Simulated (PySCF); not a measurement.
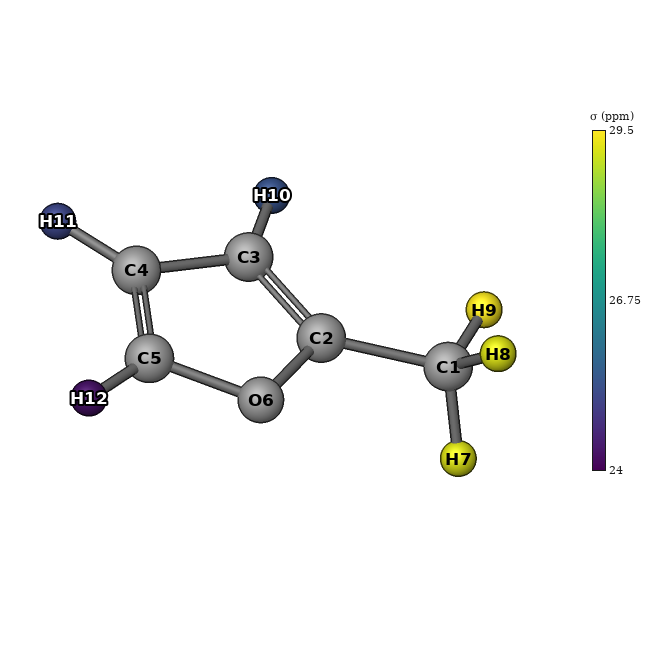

Atoms are coloured by their isotropic NMR shieldings (H only, the others grey). The geometry was computed by an optimisation with GFN2-xTB. No frequency run is at hand to confirm it as a minimum. Method: GIAO PBE0/pcSseg-1 NMR shielding, non-relativistic, gas phase (PySCF 2.14.0).

**Which H atom is the most shielded (lowest chemical shift)?**

H9 (29.44 ppm).

**Which H atom is the least shielded (highest chemical shift)?**

H12 (24.28 ppm).

**How wide is the range of H shifts?**

5.16 ppm.

Give the isotropic NMR shieldings of the H atoms atom by atom.

```tsv
atom	σ (ppm)
H7	29.21
H8	29.21
H9	29.44
H10	25.43
H11	25.19
H12	24.28
```

Cost: the PBE0/pcSseg-1 NMR shielding run behind this (12 atoms in its input) took 11 s on one thread of Intel Xeon at 2.3 GHz, with a peak memory of 0.67 GiB. The host was shared with other jobs.
